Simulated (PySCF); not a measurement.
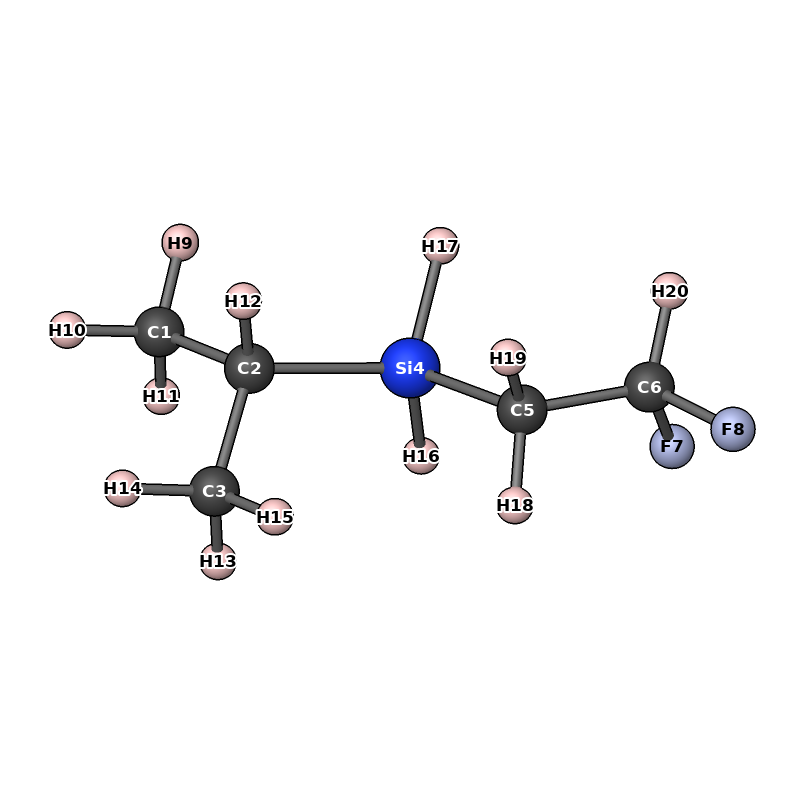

The questions are on isotropic NMR shieldings of the H atoms. The computed structure is the end point of a GFN2-xTB optimisation. No frequency run is at hand to confirm it as a minimum. Level of theory: GIAO PBE0/pcSseg-1 NMR shielding, non-relativistic, gas phase (PySCF 2.14.0).

List the isotropic NMR shieldings of the H atoms.

```csv
atom,σ (ppm)
H9,30.42
H10,30.43
H11,30.87
H12,30.75
H13,30.86
H14,30.43
H15,30.44
H16,27.83
H17,27.63
H18,29.98
H19,30.66
H20,25.51
```

The geometry is semi-empirical. Around Si such bond lengths and angles can be off by a tenth of an ångström or more and by several degrees, and values that hang on the shape move with them.

Time and hardware: the PBE0/pcSseg-1 NMR shielding run behind this (20 atoms in its input) took 39 s of wall time on one thread of Arm Neoverse V1, with a peak memory of 0.93 GiB. The host was shared, so the time is rough.
